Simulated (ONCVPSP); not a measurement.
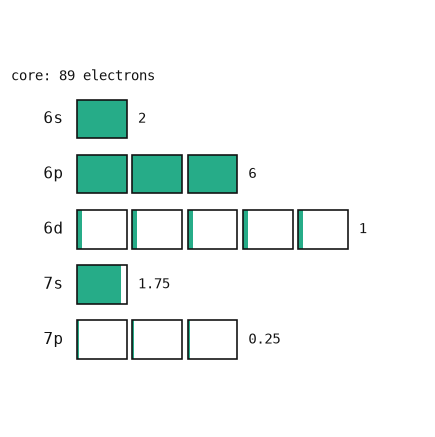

*The valence shells of the reference configuration: a box for each of the 2l + 1 orbitals, shaded by the share of the shell that is filled, with the electron count at the right.*

Fm: pseudopotential generation (part 1 of 2)

Fermium (Fm, Z = 100), core [Xe] 4f14 5d10 5f11, reference valence 6s2 6p6 6d1 7s1.75 7p0.25, valence charge 11. Computed at this level: ONCV potential, PBE, fully relativistic, made with ONCVPSP 4.0.1.

### Log (extracts)
```
ONCVPSP  (Optimized Norm-Conservinng Vanderbilt PSeudopotential)
relativistic version 4.0.1

#   n    l    f        energy (Ha)
    1    0    2.00    -5.2394639D+03
    2    0    2.00    -1.0110235D+03
    2    1    6.00    -7.6155688D+02    -9.7677317D+02
    3    0    2.00    -2.6188514D+02
    3    1    6.00    -1.9576924D+02    -2.4644624D+02
    3    2   10.00    -1.6270159D+02    -1.7241695D+02
    4    0    2.00    -6.9958835D+01
    4    1    6.00    -4.9103051D+01    -6.2860856D+01
    4    2   10.00    -3.5726272D+01    -3.8163235D+01
    4    3   14.00    -2.0634742D+01    -2.1311603D+01
    5    0    2.00    -1.6212024D+01
    5    1    6.00    -9.7319450D+00    -1.3296485D+01
    5    2   10.00    -5.0015010D+00    -5.5288389D+00
    5    3   11.00    -3.3147988D-01    -4.0727193D-01
    6    0    2.00    -2.3636808D+00
    6    1    6.00    -9.2547216D-01    -1.4895305D+00
    6    2    1.00    -6.2656147D-02    -8.5916209D-02
    7    0    1.75    -1.8962774D-01
    7    1    0.25    -4.1964448D-02    -7.0299589D-02

Reference configufation results
  iterations    34
  all-electron total energy (Ha)   -3.49229335D+04

Begin loop to  construct optimized pseudo wave functions
and semi-local pseudopoentials for all angular momenta

   Wellstate for l =  0  n =  9 kap= -1
     eigenvalue =   3.5104
     asymptotic potential =   4.0104
     half-point radius =  3.6287

Calculating optimized projector #   1

 for l=   0

    Fraction of norm inside rc  0.985869
    Optimizing pswf for qcut=   6.31 a_B^-1,  ecut=  19.89 Ha
    Residual kinetic energy error=  1.03D-07 Ha

    Energy error per electron        Cutoff
         Ha          eV             Ha
         0.01000     0.27211        8.24
         0.00100     0.02721       11.75
         0.00010     0.00272       14.37
         0.00001     0.00027       16.30

Calculating optimized projector #   2

 for l=   0

    Fraction of norm inside rc  0.123912
    Optimizing pswf for qcut=   6.31 a_B^-1,  ecut=  19.89 Ha
    Residual kinetic energy error=  8.04D-08 Ha

    Energy error per electron        Cutoff
         Ha          eV             Ha
         0.01000     0.27211        4.87
         0.00100     0.02721       10.84
         0.00010     0.00272       13.92
         0.00001     0.00027       16.14

Calculating optimized projector #   3

 for l=   0

    Fraction of norm inside rc  0.138312
    Optimizing pswf for qcut=   6.31 a_B^-1,  ecut=  19.89 Ha
    Residual kinetic energy error=  3.77D-05 Ha

    Energy error per electron        Cutoff
         Ha          eV             Ha
         0.01000     0.27211       11.53
         0.00100     0.02721       15.37
         0.00010     0.00272       18.94
         0.00001     0.00027       32.19

Calculating optimized projector #   1

 for l=   1

    Fraction of norm inside rc  0.968405
    Optimizing pswf for qcut=   4.51 a_B^-1,  ecut=  10.15 Ha
    Residual kinetic energy error=  1.40D-07 Ha

    Energy error per electron        Cutoff
         Ha          eV             Ha
         0.01000     0.27211        4.80
         0.00100     0.02721        6.33
         0.00010     0.00272        7.56
         0.00001     0.00027        8.56

Calculating optimized projector #   2

 for l=   1

    Fraction of norm inside rc  0.042562
    Optimizing pswf for qcut=   4.51 a_B^-1,  ecut=  10.15 Ha
    Residual kinetic energy error=  4.81D-08 Ha

    Energy error per electron        Cutoff
         Ha          eV             Ha
         0.01000     0.27211        2.87
         0.00100     0.02721        4.66
         0.00010     0.00272        6.15
         0.00001     0.00027        7.23

Calculating optimized projector #   1

 for l=   1

    Fraction of norm inside rc  0.993738
    Optimizing pswf for qcut=   4.51 a_B^-1,  ecut=  10.15 Ha
    Residual kinetic energy error=  2.59D-06 Ha

    Energy error per electron        Cutoff
         Ha          eV             Ha
         0.01000     0.27211        5.96
         0.00100     0.02721        7.38
         0.00010     0.00272        8.56
         0.00001     0.00027        9.55

Calculating optimized projector #   2

 for l=   1

    Fraction of norm inside rc  0.114061
    Optimizing pswf for qcut=   4.51 a_B^-1,  ecut=  10.15 Ha
    Residual kinetic energy error=  1.23D-06 Ha

    Energy error per electron        Cutoff
         Ha          eV             Ha
         0.01000     0.27211        4.51
         0.00100     0.02721        6.44
         0.00010     0.00272        8.04
         0.00001     0.00027        9.11

   Wellstate for l =  2  n = 11 kap= -3
     eigenvalue =   3.5373
     asymptotic potential =   4.0373
     half-point radius =  6.5491

   Wellstate for l =  2  n = 13 kap= -3
     eigenvalue =   7.1373
     asymptotic potential =   7.6373
     half-point radius =  6.0518

Calculating optimized projector #   1

 for l=   2

    Fraction of norm inside rc  0.713596
    Optimizing pswf for qcut=   3.90 a_B^-1,  ecut=   7.60 Ha
    Residual kinetic energy error=  1.51D-07 Ha

    Energy error per electron        Cutoff
         Ha          eV             Ha
         0.01000     0.27211        3.46
         0.00100     0.02721        4.71
         0.00010     0.00272        5.64
         0.00001     0.00027        6.51

Calculating optimized projector #   2

 for l=   2

    Fraction of norm inside rc  0.198307
    Optimizing pswf for qcut=   3.90 a_B^-1,  ecut=   7.60 Ha
    Residual kinetic energy error=  6.10D-05 Ha

    Energy error per electron        Cutoff
         Ha          eV             Ha
         0.01000     0.27211        5.83
         0.00100     0.02721        6.77
         0.00010     0.00272        7.79
         0.00001     0.00027       24.92

Calculating optimized projector #   3

 for l=   2

    Fraction of norm inside rc  0.158175
    Optimizing pswf for qcut=   3.90 a_B^-1,  ecut=   7.60 Ha
    Residual kinetic energy error=  1.48D-01 Ha

    Energy error per electron        Cutoff
         Ha          eV             Ha
         0.01000     0.27211       18.22
         0.00100     0.02721       27.61
         0.00010     0.00272       47.70
         0.00001     0.00027       92.94

   Wellstate for l =  2  n = 11 kap=  2
     eigenvalue =   3.5141

   Wellstate for l =  2  n = 13 kap=  2
     eigenvalue =   7.1168

Calculating optimized projector #   1

 for l=   2

    Fraction of norm inside rc  0.789666
    Optimizing pswf for qcut=   3.90 a_B^-1,  ecut=   7.60 Ha
    Residual kinetic energy error=  2.62D-07 Ha

    Energy error per electron        Cutoff
         Ha          eV             Ha
         0.01000     0.27211        3.71
         0.00100     0.02721        4.90
         0.00010     0.00272        5.85
         0.00001     0.00027        6.68

Calculating optimized projector #   2

 for l=   2

    Fraction of norm inside rc  0.201383
    Optimizing pswf for qcut=   3.90 a_B^-1,  ecut=   7.60 Ha
    Residual kinetic energy error=  7.25D-05 Ha

    Energy error per electron        Cutoff
         Ha          eV             Ha
         0.01000     0.27211        6.03
         0.00100     0.02721        6.94
         0.00010     0.00272        7.88
         0.00001     0.00027       29.71

Calculating optimized projector #   3

 for l=   2

    Fraction of norm inside rc  0.161419
    Optimizing pswf for qcut=   3.90 a_B^-1,  ecut=   7.60 Ha
    Residual kinetic energy error=  1.49D-01 Ha

    Energy error per electron        Cutoff
         Ha          eV             Ha
         0.01000     0.27211       19.01
         0.00100     0.02721       28.84
         0.00010     0.00272       51.61

Construct Vanderbilt / Kleinmman-Bylander projectors

B matrix Hermiticity error, ll=  0  kap= -1
   1   2    2.7508D-04
   1   3    9.5604D-04
   2   3   -2.3204D-04

  Orthonormal projector coefficients  6.1978E+00  7.9023E-01 -2.9069E-02

B matrix Hermiticity error, ll=  1  kap= -2
   1   2    4.4772D-05

  Orthonormal projector coefficients  1.9959E+00  2.2137E-01

B matrix Hermiticity error, ll=  1  kap=  1
   1   2    1.0860D-04

  Orthonormal projector coefficients  2.0406E+00 -1.8924E-01

B matrix Hermiticity error, ll=  2  kap= -3
   1   2    1.6070D-04
   1   3    2.3600D-04
   2   3   -1.2661D-04

  Orthonormal projector coefficients  5.9843E+00  1.4814E+00 -7.7419E-01

B matrix Hermiticity error, ll=  2  kap=  2
   1   2    1.8243D-04
   1   3    2.7843D-04
   2   3   -1.3072D-04

  Orthonormal projector coefficients  5.8833E+00  1.7369E+00 -5.4614E-01

 Orthonormal scalar projector coefficients, l =  1
  1.9047E+00  1.9965E-01 -1.0936E-02  1.8975E-03

 Orthonormal spin-orbit projector coefficients, l =  1
  6.7811E-01 -5.9603E-01  1.6135E-01  4.8400E-04

 Orthonormal scalar projector coefficients, l =  2
  5.9370E+00  1.5675E+00 -6.6156E-01  2.0659E-03 -5.3653E-04  1.5528E-04

 Orthonormal spin-orbit projector coefficients, l =  2
 -2.7029E-01  1.9619E-01 -1.2197E-01  4.3387E-02 -1.2224E-03  9.1526E-04

Pseudoatom total energy  -39.073205

Diagnostic tests using Vanderbilt-Kleinman-Bylander pseudopotentials
  relativistic with J = L +/- 1/2 projectors

   l  kap   rcore       rmatch      e in        delta e    norm test   slope test

   0  -1   2.3044536   2.3744218  -2.3636808   0.0000001   1.0002436   1.0002261
   0  -1   2.3044536   2.3744218  -0.1896277   0.0000024   1.0000316   1.0000090
   0  -1   2.3044536   2.3744218   3.5103723   0.0000229   1.0003881   1.0003881

   1  -2   2.9099748   2.9983279  -0.9254722  -0.0000006   1.0001041   1.0001011
   1   1   2.9099748   2.9983279  -1.4895305  -0.0000025   1.0001058   1.0000928
   1  -2   2.9099748   2.9983279  -0.0419644   0.0000008   1.0000272   1.0000076
   1   1   2.9099748   2.9983279  -0.0702996   0.0000006   1.0000123   1.0000198

   2  -3   3.9011287   4.0195754  -0.0626561  -0.0000031   1.0000586   1.0000296
   2   2   3.9011287   4.0195754  -0.0859162  -0.0000035   1.0001102   1.0000811
   2  -3   3.9011287   4.0195754   3.5373439   0.0000846   0.9997116   0.9997116
   2   2   3.9011287   4.0195754   3.5168148   0.0000766   0.9999500   0.9999500
run_diag_r: lschvkbbe ERROR   3   2  -3  60  7.13734385E+00  7.90107823E+00
   2  -3   3.9011287   4.0195754   7.1373438   0.7637344   0.3768418   2.6760166
run_diag_r: lschvkbbe ERROR   3   2   2  60  7.11421515E+00  7.87563666E+00
   2   2   3.9011287   4.0195754   7.1142151   0.7614215   0.4402111   2.7018758

Diagnostic tests using Vanderbilt-Kleinman-Bylander pseudopotentials
  relativistic with scalar and spin-orbit non-local projectors

   l  kap   rcore       rmatch      e in        delta e    norm test   slope test

   0  -1   2.3044536   2.3744218  -2.3636808   0.0000001   1.0002436   1.0002261
   0  -1   2.3044536   2.3744218  -0.1896277   0.0000024   1.0000316   1.0000090
   0  -1   2.3044536   2.3744218   3.5103723   0.0000229   1.0003881   1.0003881

   1  -2   2.9099748   2.9983279  -0.9254722  -0.0001943   1.0001164   0.9999732
   1   1   2.9099748   2.9983279  -1.4895305  -0.0001355   1.0000113   0.9999446
   1  -2   2.9099748   2.9983279  -0.0419644   0.0000007   1.0000256   1.0000077
   1   1   2.9099748   2.9983279  -0.0702996  -0.0000061   0.9999529   1.0001349

   2  -3   3.9011287   4.0195754  -0.0626561  -0.0007235   1.0007795   0.9925224
   2   2   3.9011287   4.0195754  -0.0859162  -0.0008236   1.0013406   0.9949929
   2  -3   3.9011287   4.0195754   3.5373439   0.0000341   0.9996366   0.9996366
   2   2   3.9011287   4.0195754   3.5168148   0.0000365   0.9998841   0.9998841
run_diag_r: lschvkbbe ERROR   3   2  -3  60  7.13734385E+00  7.90107823E+00
   2  -3   3.9011287   4.0195754   7.1373438   0.7637344   0.3769747   2.6795864
run_diag_r: lschvkbbe ERROR   3   2   2  60  7.11421515E+00  7.87563666E+00
   2   2   3.9011287   4.0195754   7.1142151   0.7614215   0.4403711   2.7062185

Ghost test for J = L + 1/2

 Testing for bound ghosts
   n   l    E NL Schr. Eq   E Basis Diag.   E Cutoff

   1   0       -2.363681       -2.363680     50.06
   2   0       -0.189625       -0.177930     50.06

   2   1       -0.925473       -0.925471     26.73
   3   1       -0.041964       -0.016910     26.73

   3   2       -0.062659       -0.062309     29.15

 Testing for highly-localized positive-energy ghosts
       l    <radius>/rc     E Basis Diag.   E Cutoff

Ghost test for J = L - 1/2

 Testing for bound ghosts
   n   l    E NL Schr. Eq   E Basis Diag.   E Cutoff

   1   0       -2.363681       -2.363680     50.06
   2   0       -0.189625       -0.177930     50.06

   2   1       -1.489533       -1.489530     26.73
   3   1       -0.070299       -0.058891     26.73

   3   2       -0.085920       -0.085781     29.15

 Testing for highly-localized positive-energy ghosts
       l    <radius>/rc     E Basis Diag.   E Cutoff

       2        0.797604        6.286785     29.15  WARNING - GHOST(+)

Test configuration 0

   n   l kap    f        eae           eps        diff
   1   0  -1  2.0000-5239.46388827
   2   0  -1  2.0000-1011.02346565
   2   1  -2  4.0000 -761.55688412
   2   1   1  2.0000 -976.77316774
   3   0  -1  2.0000 -261.88514024
   3   1  -2  4.0000 -195.76924074
   3   1   1  2.0000 -246.44624191
   3   2  -3  6.0000 -162.70159295
   3   2   2  4.0000 -172.41695154
   4   0  -1  2.0000  -69.95883529
   4   1  -2  4.0000  -49.10305145
   4   1   1  2.0000  -62.86085634
   4   2  -3  6.0000  -35.72627204
   4   2   2  4.0000  -38.16323486
   4   3  -4  8.0000  -20.63474173
   4   3   3  6.0000  -21.31160340
   5   0  -1  2.0000  -16.21202410
   5   1  -2  4.0000   -9.73194501
   5   1   1  2.0000  -13.29648466
   5   2  -3  6.0000   -5.00150099
   5   2   2  4.0000   -5.52883890
   5   3  -4  6.2857   -0.33147988
   5   3   3  4.7143   -0.40727193
   6   0  -1  2.0000   -2.36368083   -2.36368075    7.82E-08
   6   1  -2  4.0000   -0.92547216   -0.92547274   -5.79E-07
   6   1   1  2.0000   -1.48953053   -1.48953301   -2.48E-06
   6   2  -3  0.6000   -0.06265615   -0.06265922   -3.07E-06
   6   2   2  0.4000   -0.08591621   -0.08591971   -3.50E-06
   7   0  -1  1.7500   -0.18962774   -0.18962537    2.37E-06
   7   1  -2  0.1667   -0.04196445   -0.04196368    7.71E-07
   7   1   1  0.0833   -0.07029959   -0.07029895    6.37E-07

    Total energies and differences
      AE_ref= -3.49229335E+04  AE_tst= -3.49229335E+04  dif=  0.00E+00
      PS_ref= -3.90732045E+01  PS_tst= -3.90732045E+01  dif=  1.92E-13
      PSP excitation error= -1.92E-13

Test configuration 1
```

(Continued in part 2.) Outcome of the run: generated.

Run time: the ONCVPSP run behind this needed 8.8 s (wall time) on one thread (processor not recorded).
